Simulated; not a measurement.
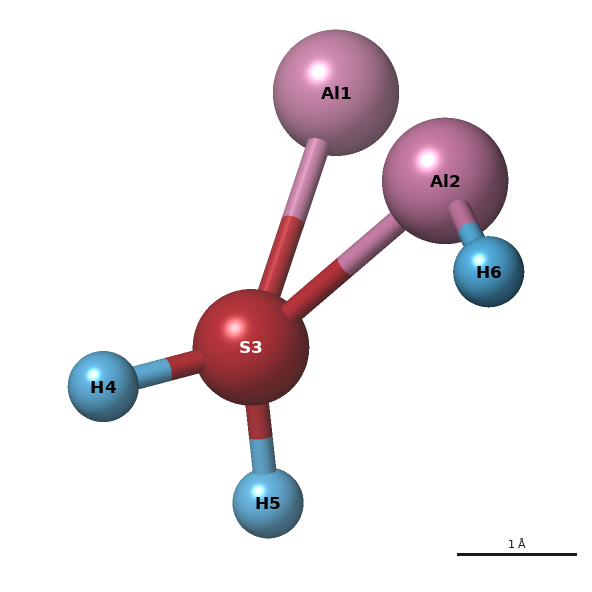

Numbered structure. State: charge −1, singlet. The computed structure is the end point of a PBE0-D4/def2-TZVPD optimisation. No frequency run is at hand to confirm it as a minimum.

Estimate the angles S3–Al2–H6, Al1–S3–Al2, Al1–S3–H4, Al2–S3–H4, H4–S3–H5.

```tsv
angle	degrees
S3–Al2–H6	103.6
Al1–S3–Al2	61.0
Al1–S3–H4	128.5
Al2–S3–H4	127.8
H4–S3–H5	88.5
```

Run time: the PBE0-D4/def2-TZVPD run behind this (6 atoms in its input) needed 17 s on 2 threads of Intel Xeon Platinum 8488C. The host was shared with other jobs. The program was a development build.
